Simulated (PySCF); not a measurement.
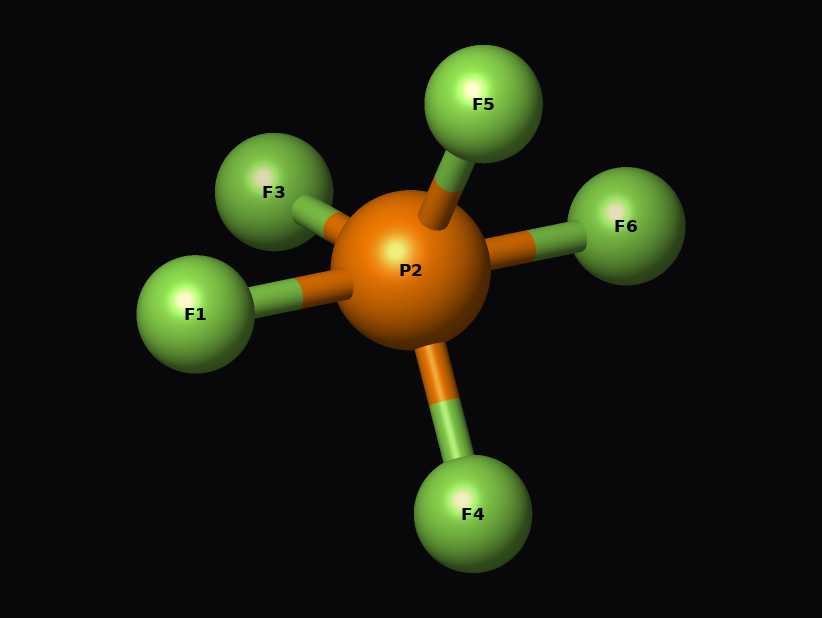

Computed geometry: PBE0-D3(BJ)/def2-SVP optimisation. No frequency run is at hand to confirm it as a minimum. Method: B3LYP/pcJ-1 indirect spin-spin coupling, non-relativistic, gas phase (PySCF 2.14.0). Isotopes: 19F, 31P.

Give the spin–spin coupling constants of these pairs, with the number of bonds between them: F1/P2, P2/F6, P2/F4, P2/F3, F1/F5, F1/F3, F1/F6, F1/F4, F3/F6, F3/F4, F3/F5, F4/F6, F5/F6.

| pair | bonds apart | J (Hz) |
| --- | --- | --- |
| F1, P2 | 1 | −1322.4 |
| P2, F6 | 1 | −1324.7 |
| P2, F4 | 1 | −1543.2 |
| P2, F3 | 1 | −1540.7 |
| F1, F5 | 2 | −298.3 |
| F1, F3 | 2 | −297.5 |
| F1, F6 | 2 | −5.2 |
| F1, F4 | 2 | −299.2 |
| F3, F6 | 2 | −297.0 |
| F3, F4 | 2 | −58.5 |
| F3, F5 | 2 | −58.7 |
| F4, F6 | 2 | −300.1 |
| F5, F6 | 2 | −299.8 |

Density functionals are unreliable for couplings to fluorine, so those rows may be far off.

Run time: the B3LYP/pcJ-1 indirect spin-spin coupling run behind this (6 atoms in its input) took 19 s on one thread of Arm Neoverse V2, with a peak memory of 0.76 GiB. The host was shared with other jobs, which can slow a run.
